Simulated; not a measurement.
# ZrC: infrared lines

ZrC (space group F4̄3m, No. 216), with a = 5.092 Å. Zone-centre modes computed with PBE by linear response (a plane-wave cutoff of 420 eV and 10 × 10 × 10 k-points), at the computed lattice constants. Each line is drawn with a width of 12 cm⁻¹, chosen for the plot; the lines are those of transverse modes, and the longitudinal ones of polar modes lie higher.

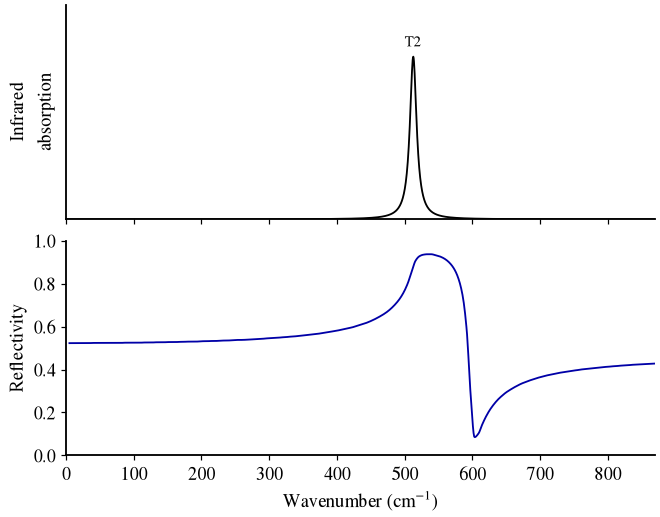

With two atoms in the primitive cell there are 3 optical modes. The two transverse ones lie at 512.7 cm⁻¹; the longitudinal one is lifted by its electric field. The vibrations raise the dielectric constant from 28.40 (electrons alone) to 38.8. By the Lyddane–Sachs–Teller relation the longitudinal partner of the single infrared mode then lies at 599 cm⁻¹. More than 80 % of the light is reflected from about 505 to 580 cm⁻¹: the reststrahlen band. The reflectivity treats each mode as an oscillator whose damping is assumed to be 2 % of its frequency.

The structure was drawn up for calculations; no measured crystal of this kind stands behind it.

Run time: 14 s on 4 threads of Arm Neoverse V2, shared host (DFPT phonons, PBE, ZrC, 2 atoms, k-mesh 10×10×10, cutoff 420 eV).
